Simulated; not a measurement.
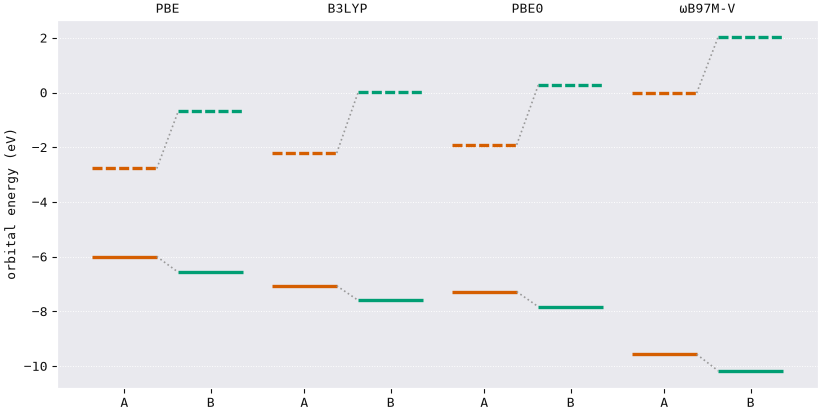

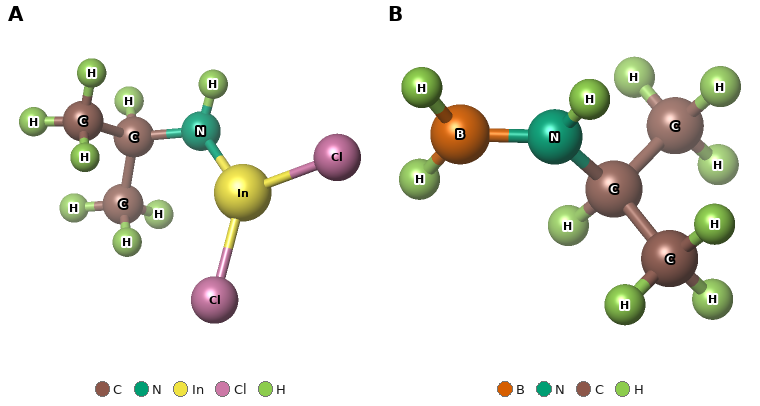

One change: A, C₃H₈Cl₂InN (SMILES CC(C)[NH][In]([Cl])[Cl]), becomes B, C₃H₁₀BN (SMILES BNC(C)C). InCl₂ (bound through In) on N is replaced by BH₂. HOMO (solid) and LUMO (dashed) computed in def2-TZVPP at PBE0-D4/def2-TZVP geometries, both minima by their frequencies, gas phase. Empty levels above zero depend strongly on the basis.

What does the change do to HOMO and LUMO?

PBE: the HOMO falls by 0.58 eV, the LUMO rises by 2.10 eV, and the separation goes from 3.22 to 5.90 eV. B3LYP: the HOMO falls by 0.53 eV, the LUMO rises by 2.24 eV, and the separation goes from 4.85 to 7.63 eV. PBE0: the HOMO falls by 0.55 eV, the LUMO rises by 2.18 eV, and the separation goes from 5.37 to 8.10 eV. ωB97M-V: the HOMO falls by 0.61 eV, the LUMO rises by 2.06 eV, and the separation goes from 9.55 to 12.21 eV.

Do the functionals agree on the effect?

They agree on the direction for both levels; the HOMO shift lies between −0.61 and −0.53 eV and the LUMO shift between 2.06 and 2.24 eV, while the separations themselves differ by up to 6.3 eV between functionals.

Caveats: core potentials past krypton; spin-orbit coupling is left out, and with In it can shift these values; one conformer of each flexible molecule.
